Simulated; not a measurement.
# 1T-MnO₂ monolayer: how its atoms lie

1T-MnO₂ monolayer; a = 2.867 Å in the plane. The picture shows the structure after relaxing cell and atoms with PBE with D3(BJ) dispersion.

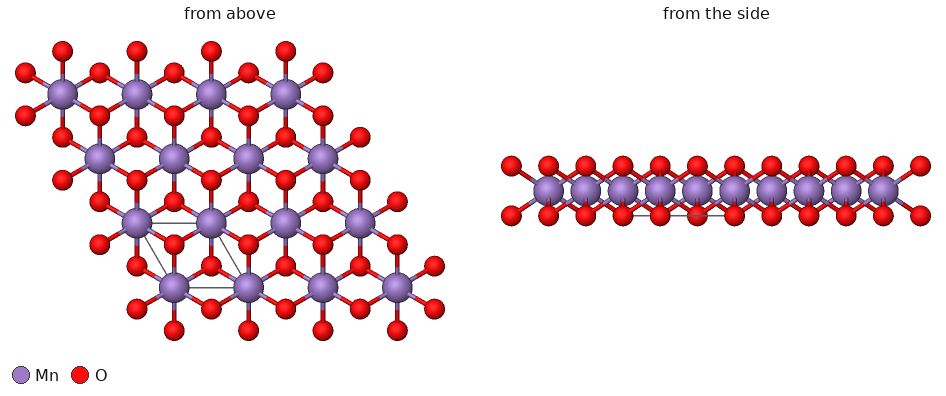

From bottom to top the planes hold O, Mn, O, and the layer measures 1.92 Å from the lowest to the highest nuclei. Each Mn has six O neighbours, 1.91 Å away, at the corners of a distorted octahedron. Seen from above, the upper and lower neighbours of Mn show at different places, turned by about 60°, which tells the octahedron from a prism.

The run (cell relaxation, PBE-D3(BJ), spin-polarised, MnO2, 3 atoms, k-mesh 12×12×1, cutoff 420 eV) took 45 s on 2 threads of Intel Xeon Platinum 8375C at 2.90GHz (Ice Lake), shared host.
